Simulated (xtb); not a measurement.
Run report: C2H5AlFN (charge +1), energy and gradient calculation

The run: energy and gradient calculation of C2H5AlFN, charge +1, multiplicity 2. Method and program: GFN0-xTB (xtb 6.7.1).

The geometry is that of the parent species in another charge or spin state. The geometry comes from this level: GFN2-xTB.

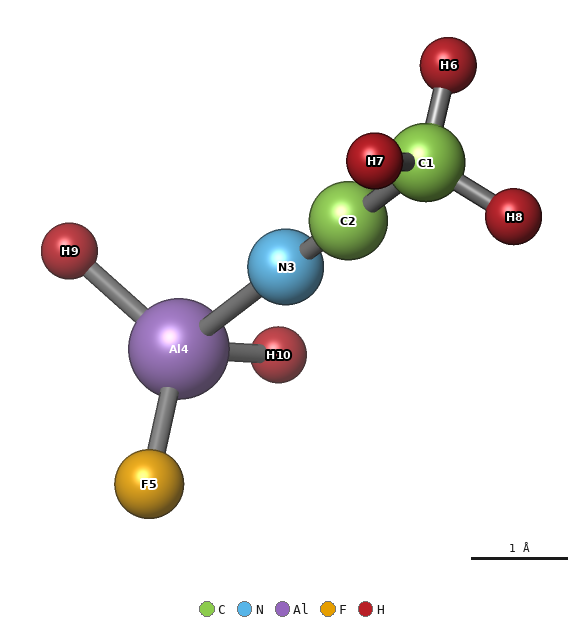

*The input geometry (ball-and-stick view, seen at a tilt; atoms are numbered from 1 in the order of the input). Sticks mark near contacts.*

Bond lengths as drawn: Al–F 1.66 Å, Al–H 1.54 Å, Al–N 2.01 Å, C–C 1.42 Å, C–H 1.09 Å and C–N 1.14 Å.

The input (start.xyz):
```
10

C     -1.336200    -1.737960     0.006510
C     -0.471310    -0.608950     0.010830
N      0.223550     0.300340     0.021060
Al     1.475310     1.873550     0.021710
F      0.781910     2.700200    -1.238820
H     -1.100090    -2.379020     0.855680
H     -2.370630    -1.402440     0.080390
H     -1.201140    -2.296290    -0.919760
H      1.198340     2.411280     1.443120
H      2.800280     1.139280    -0.280720
```

File .CHRG:
```
1
```

File .UHF:
```
1
```

Machine: 1 thread of Intel Xeon @ 2.50GHz (Skylake/Cascade Lake), 16 GiB of memory available, shared host.

Run as:
```bash
xtb --grad --gfn 0 -- start.xyz > start.out 2> xtb.err
```

Output:
```
* xtb version 6.7.1
   ID    Z sym.   atoms
    1    6 C      1, 2
    2    7 N      3
    3   13 Al     4
    4    9 F      5
    5    1 H      6-10

           -------------------------------------------------
          |                Calculation Setup                |
           -------------------------------------------------

          program call               : xtb --grad --gfn 0 -- start.xyz
          coordinate file            : start.xyz
          omp threads                :                     1

           -------------------------------------------------
          |                 G F N 0 - x T B                 |
           -------------------------------------------------

      * Hamiltonian:
        H0-scaling (s, p, d)           2.000000    2.486800    2.270000
        zeta-weighting                 1.000000
      * Dispersion:
        s8                             2.850000
        a1                             0.800000
        a2                             4.600000
        s9                             0.000000
      * Repulsion:
        kExp                           1.500000
        rExp                           1.000000
      * Coulomb:
        alpha                          0.000000
        third order                    atomic
        anisotropic                    false
      * Polar bond correction:
        rad-shift                      0.053700
        strength                      -0.012900
        en-exp                         3.484700
        en-scale                       0.509700

          ...................................................
          :                      SETUP                      :
          :.................................................:
          :  # basis functions                  36          :
          :  # atomic orbitals                  35          :
          :  # shells                           21          :
          :  # electrons                        27          :
          :  electronic temp.          300.0000000     K    :
          :  accuracy                    1.0000000          :
          :  -> integral cutoff          0.2500000E+02      :
          :  -> integral neglect         0.1000000E-07      :
          ...................................................
  Checking positiv definite overlap ...  done.

         #    Occupation            Energy/Eh            Energy/eV
      -------------------------------------------------------------
         1        2.0000           -0.8334416             -22.6791
       ...           ...                  ...                  ...
         8        2.0000           -0.5219075             -14.2018
         9        2.0000           -0.5023826             -13.6705
        10        2.0000           -0.4888332             -13.3018
        11        2.0000           -0.4864351             -13.2366
        12        1.9094           -0.4455266             -12.1234
        13        1.6811           -0.4440568             -12.0834
        14        1.4095           -0.4429881             -12.0543 (HOMO)
        15                         -0.2448168              -6.6618 (LUMO)
        16                         -0.2447357              -6.6596
        17                         -0.1793577              -4.8806
        18                         -0.1513340              -4.1180
        19                         -0.1373096              -3.7364
       ...                                ...                  ...
        35                          1.6957296              46.1432
      -------------------------------------------------------------
                  HL-Gap            0.1981713 Eh            5.3925 eV
             Fermi-level            0.0000000 Eh            0.0000 eV

 EHT (total)                   0 d,  0 h,  0 min,  0.006 sec
 EHT setup                      ...        0 min,  0.000 sec (  1.580%)
 Coordination number            ...        0 min,  0.000 sec (  0.832%)
 EEQ model density              ...        0 min,  0.000 sec (  1.246%)
 D4 Dispersion                  ...        0 min,  0.000 sec (  2.708%)
 Integral evaluation            ...        0 min,  0.002 sec ( 29.617%)
 Cholesky factorization         ...        0 min,  0.000 sec (  1.258%)
 Zeroth order Hamiltonian       ...        0 min,  0.001 sec ( 12.653%)
 Gradient calculation           ...        0 min,  0.003 sec ( 43.809%)

         :::::::::::::::::::::::::::::::::::::::::::::::::::::
         ::                     SUMMARY                     ::
         :::::::::::::::::::::::::::::::::::::::::::::::::::::
         :: total energy             -13.501087892719 Eh    ::
         :: gradient norm              0.040588744569 Eh/a0 ::
         :: HOMO-LUMO gap              5.392515718502 eV    ::
         ::.................................................::
         :: H0 energy                -14.990753206286 Eh    ::
         :: repulsion energy           0.207533960663 Eh    ::
         :: electrostat energy         1.292468951271 Eh    ::
         :: -> Gsolv                   0.000000000000 Eh    ::
         ::    -> Gsasa                0.000000000000 Eh    ::
         ::    -> Gshift               0.000000000000 Eh    ::
         :: dispersion energy         -0.001751756273 Eh    ::
         :: short-range corr.         -0.008585842094 Eh    ::
         :: add. restraining           0.000000000000 Eh    ::
         :: total charge               1.000000000000 e     ::
         :::::::::::::::::::::::::::::::::::::::::::::::::::::

           -------------------------------------------------
          |                Property Printout                |
           -------------------------------------------------

    * Orbital Energies and Occupations

         #    Occupation            Energy/Eh            Energy/eV
      -------------------------------------------------------------
         1        2.0000           -0.8334416             -22.6791
         2        2.0000           -0.7296870             -19.8558
         3        2.0000           -0.6344439             -17.2641
         4        2.0000           -0.5783231             -15.7370
         5        2.0000           -0.5430514             -14.7772
         6        2.0000           -0.5426475             -14.7662
         7        2.0000           -0.5226684             -14.2225
         8        2.0000           -0.5219075             -14.2018
         9        2.0000           -0.5023826             -13.6705
        10        2.0000           -0.4888332             -13.3018
        11        2.0000           -0.4864351             -13.2366
        12        1.9094           -0.4455266             -12.1234
        13        1.6811           -0.4440568             -12.0834
        14        1.4095           -0.4429881             -12.0543 (HOMO)
        15                         -0.2448168              -6.6618 (LUMO)
        16                         -0.2447357              -6.6596
        17                         -0.1793577              -4.8806
        18                         -0.1513340              -4.1180
        19                         -0.1373096              -3.7364
        20                         -0.1210453              -3.2938
        21                         -0.0938644              -2.5542
        22                         -0.0919418              -2.5019
        23                         -0.0823477              -2.2408
        24                         -0.0783408              -2.1318
        25                         -0.0665940              -1.8121
       ...                                ...                  ...
        35                          1.6957296              46.1432
      -------------------------------------------------------------
                  HL-Gap            0.1981713 Eh            5.3925 eV
             Fermi-level            0.0000000 Eh            0.0000 eV

     #   Z          covCN         q      C6AA      α(0)
     1   6 C        3.754    -0.472    34.965     8.533
     2   6 C        1.893     0.497    21.248     7.436
     3   7 N        1.674    -0.511    34.293     8.678
     4  13 Al       3.201     0.398   136.450    22.747
     5   9 F        0.672    -0.130    10.603     3.753
     6   1 H        0.925     0.280     0.772     1.374
     7   1 H        0.925     0.285     0.754     1.358
     8   1 H        0.925     0.284     0.757     1.361
     9   1 H        0.882     0.185     1.182     1.702
    10   1 H        0.882     0.184     1.187     1.705

 Mol. C6AA /au·bohr⁶  :       1270.375143
 Mol. C8AA /au·bohr⁸  :      50888.061603
 Mol. α(0) /au        :         58.647017

Wiberg/Mayer (AO) data.
largest (>0.10) Wiberg bond orders for each atom

 ---------------------------------------------------------------------------
     #   Z sym  total        # sym  WBO       # sym  WBO       # sym  WBO
 ---------------------------------------------------------------------------
     1   6 C    3.968 --     2 C    1.064     8 H    0.950     6 H    0.950
                             7 H    0.950
     2   6 C    3.795 --     3 N    2.657     1 C    1.064
     3   7 N    3.322 --     2 C    2.657     4 Al   0.547
     4  13 Al   3.162 --     9 H    0.884    10 H    0.884     5 F    0.802
                             3 N    0.547
     5   9 F    0.818 --     4 Al   0.802
     6   1 H    0.984 --     1 C    0.950
     7   1 H    0.984 --     1 C    0.950
     8   1 H    0.984 --     1 C    0.950
     9   1 H    0.889 --     4 Al   0.884
    10   1 H    0.889 --     4 Al   0.884
 ---------------------------------------------------------------------------

Topologies differ in total number of bonds
Writing topology from bond orders to xtbtopo.mol

 dipole moment from electron density (au)
     X       Y       Z
  -0.8547   1.5517  -1.9494  total (Debye):    6.695

           -------------------------------------------------
          | TOTAL ENERGY              -13.501087892719 Eh   |
          | GRADIENT NORM               0.040588744569 Eh/α |
          | HOMO-LUMO GAP               5.392515718502 eV   |
           -------------------------------------------------

------------------------------------------------------------------------
------------------------------------------------------------------------
 total:
 *  cpu-time:     0 d,  0 h,  0 min,  0.024 sec
 * ratio c/w:     1.000 speedup
 SCF:
 *  cpu-time:     0 d,  0 h,  0 min,  0.006 sec
 * ratio c/w:     0.999 speedup
```

Key numbers:

```csv
quantity,value
outcome,converged
electrons treated,27
total energy,−13.501088 hartree
dispersion energy,−0.001752 hartree
basis functions,36
largest force,1.438 eV/Å
peak memory,0.069 GiB
```
